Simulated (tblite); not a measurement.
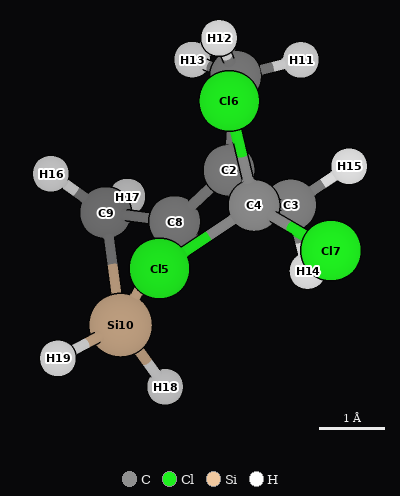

The input geometry (ball-and-stick view, seen at a tilt; atoms are numbered from 1 in the order of the input).

# Frequency calculation of C$_{6}$H$_{9}$Cl$_{3}$Si

- system: C$_{6}$H$_{9}$Cl$_{3}$Si
- method: GFN2-xTB harmonic vibrations, gas phase (tblite 0.8.0)

It belongs to a series of runs on one base structure; here: H on C replaced by CCl3.

### Input
```
{"job": {"kind": "ir", "xc": "GFN2-xTB", "basis": "xTB"}, "charge": 0, "multiplicity": 1}
C     -0.774673    -1.727924     0.674448
C     -0.333378    -0.491678    -0.054861
C     -1.425739     0.462629    -0.488235
C     -1.705518     1.566400     0.521571
Cl    -0.256630     2.542083     0.832480
Cl    -2.284348     0.931162     2.071926
Cl    -2.971625     2.655888    -0.119750
C      0.931284    -0.249495    -0.344408
C      2.258304    -0.915676    -0.097446
Si     2.344368     0.735782    -1.033016
H     -1.506189    -2.274924     0.080398
H     -1.238037    -1.472031     1.624925
H      0.077976    -2.373122     0.864711
H     -1.136747     0.950828    -1.421844
H     -2.358711    -0.082125    -0.648146
H      2.563623    -0.991507     0.939020
H      2.419333    -1.852005    -0.617887
H      2.580290     0.679913    -2.465628
H      2.806613     1.915052    -0.325720
```

The first line tells a small driver script what to run in tblite; the rest is the geometry in Å.

Hardware: 1 CPU thread, shared host.

Command:
```bash
OMP_NUM_THREADS=1 python <driver script> task.json out
```

### Output
```
mode    cm-1     km/mol
  1      13.1      0.03
  2      66.1      0.93
  3      86.4      0.70
  4     101.3      0.93
  5     125.9      0.26
  6     160.0      1.56
  7     181.3      1.48
  8     205.6      0.24
  9     221.2      0.76
 10     267.2      4.81
 11     275.0      6.47
 12     327.5      3.99
 13     348.1      5.31
 14     413.2      2.27
 15     444.4     29.24
 16     459.7     28.24
 17     467.1     27.42
 18     555.1    163.76
 19     562.0     23.32
 20     600.4     12.50
 21     628.2      0.30
 22     691.9     41.45
 23     701.5     21.46
 24     729.0     83.41
 25     772.0    125.36
 26     901.8      7.66
 27     931.2     20.61
 28     968.9     12.63
 29     995.5     16.67
 30    1021.9      3.43
 31    1035.8      6.87
 32    1036.8      6.77
 33    1120.3     13.98
 34    1180.7     18.32
 35    1223.2      1.06
 36    1281.6     14.79
 37    1393.7     17.11
 38    1418.1      3.02
 39    1433.8     10.19
 40    1475.5      5.59
 41    1477.5      4.42
 42    1770.5     38.23
 43    2344.3    336.23
 44    2364.7    238.72
 45    2974.8     10.90
 46    2977.3      8.85
 47    3003.6     23.04
 48    3029.5     14.77
 49    3031.3     30.86
 50    3034.2     25.62
 51    3059.5     18.89
```

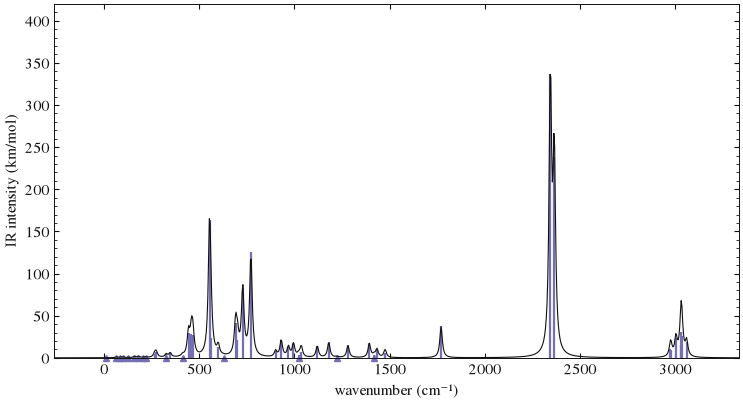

Harmonic infrared spectrum, unscaled: sticks (degenerate modes added up, dark ones marked on the axis) with a Lorentzian envelope of 16 cm⁻¹ full width, scaled to the tallest stick. 51 modes from 13 to 3060 cm⁻¹, none imaginary. The strongest line is at 2344 cm⁻¹ (336 km/mol).

### Summary

```tsv
quantity	value
outcome	converged
total energy	−890.9544 eV
zero-point energy	79.8970 kcal/mol
wall time	2.2 s
peak memory	0.18 GiB
```

Hardware: one thread of Arm Neoverse N1. The machine was shared with other jobs.
